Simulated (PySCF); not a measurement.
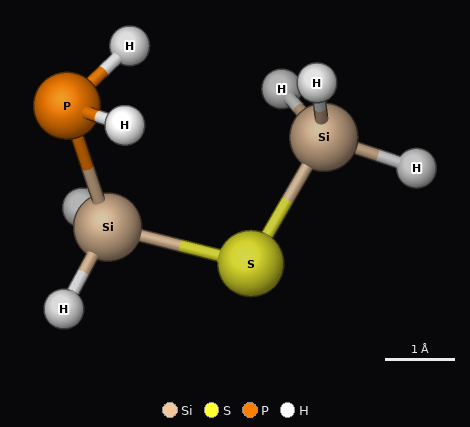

The structure (ball-and-stick view, seen at a tilt).

## Run report: Si2PH7S, NMR shielding calculation

- system: Si2PH7S
- method: GIAO PBE0/pcSseg-1 NMR shielding, non-relativistic, gas phase (PySCF 2.14.0)

Some settings of this run were made unusual or wrong on purpose. The geometry comes from this level: GFN2-xTB.

The input
```
{"job": {"kind": "nmr", "xc": "PBE0", "basis": "pcSseg-1", "pop": true, "scf": {"aux": "def2-universal-jfit", "max_cycle": 68}}, "charge": 0, "multiplicity": 1}
Si     1.784667     0.667917    -0.831565
S      1.083949    -0.695106     0.678089
Si    -0.899916    -1.271235     0.061979
P     -2.273582     0.390058    -0.560584
H      3.198685     0.782829    -0.531600
H      1.064275     1.927375    -0.673771
H      1.512047     0.086560    -2.141519
H     -0.760868    -2.185254    -1.069676
H     -1.430955    -1.913942     1.254303
H     -1.414127     0.929880    -1.503644
H     -1.858751     1.283589     0.411785
```

The first line tells a small driver script what to run in PySCF; the rest is the geometry in Å.

Run on 1 CPU thread, shared host.

Launch command:
```bash
OMP_NUM_THREADS=1 python <driver script> task.json out
```

What the program printed
```
final grid: 85128 points
cycle   1  E = -1320.1781262401  dE =  1.805e-02  |g| = 3.250e-01  |ddm| = 3.009e+00
cycle   2  E = -1320.1775984350  dE =  5.278e-04  |g| = 2.830e-01  |ddm| = 7.300e-01
cycle   3  E = -1320.1985312527  dE = -2.093e-02  |g| = 6.032e-02  |ddm| = 4.557e-01
cycle   4  E = -1320.1993685750  dE = -8.373e-04  |g| = 8.624e-03  |ddm| = 8.587e-02
cycle   5  E = -1320.1993872876  dE = -1.871e-05  |g| = 3.394e-03  |ddm| = 1.828e-02
cycle   6  E = -1320.1993905912  dE = -3.304e-06  |g| = 5.120e-04  |ddm| = 5.737e-03
cycle   7  E = -1320.1993906742  dE = -8.306e-08  |g| = 1.081e-04  |ddm| = 8.847e-04
cycle   8  E = -1320.1993906778  dE = -3.623e-09  |g| = 3.505e-05  |ddm| = 2.137e-04
cycle   9  E = -1320.1993906782  dE = -3.715e-10  |g| = 7.062e-06  |ddm| = 5.778e-05
converged SCF energy = -1320.1993906782

GIAO shielding tensors (ppm)
atom      isotropic    diamagn.    paramagn.     s11        s22        s33       span
  0 Si     401.602     879.040    -477.437    367.251    396.339    441.218     73.967
  1 S      796.273    1059.428    -263.156    753.013    759.358    876.448    123.435
  2 Si     370.178     879.163    -508.984    294.448    387.740    428.346    133.898
  3 P      584.018     966.637    -382.619    519.073    580.342    652.639    133.566
  4 H       27.105      29.034      -1.928     23.152     24.678     33.486     10.334
  5 H       27.101      30.299      -3.198     23.047     26.097     32.158      9.111
  6 H       27.226      29.717      -2.490     23.671     25.203     32.805      9.134
  7 H       26.541      29.197      -2.657     21.655     25.495     32.471     10.816
  8 H       26.675      29.135      -2.460     21.879     25.304     32.843     10.964
  9 H       30.203      32.063      -1.860     25.097     28.542     36.969     11.872
 10 H       30.423      31.759      -1.336     25.755     27.772     37.741     11.986
```

Outcome

```csv
quantity,value
outcome,converged
total energy,−1320.199391 hartree
HOMO,−7.19 eV
LUMO,−0.27 eV
dipole moment,1.47 D
"isotropic shielding, Si",370.2 to 401.6 ppm
"isotropic shielding, S",796.3 ppm
"isotropic shielding, P",584.0 ppm
"isotropic shielding, H",26.5 to 30.4 ppm
wall time,6.6 s
peak memory,0.5 GiB
```

What went wrong

Some settings of this run were drawn to be unusual or wrong. It converged; results that depend on the unusual settings are not reference values.

Hardware used: one thread of Arm Neoverse V2. The machine was shared with other jobs.
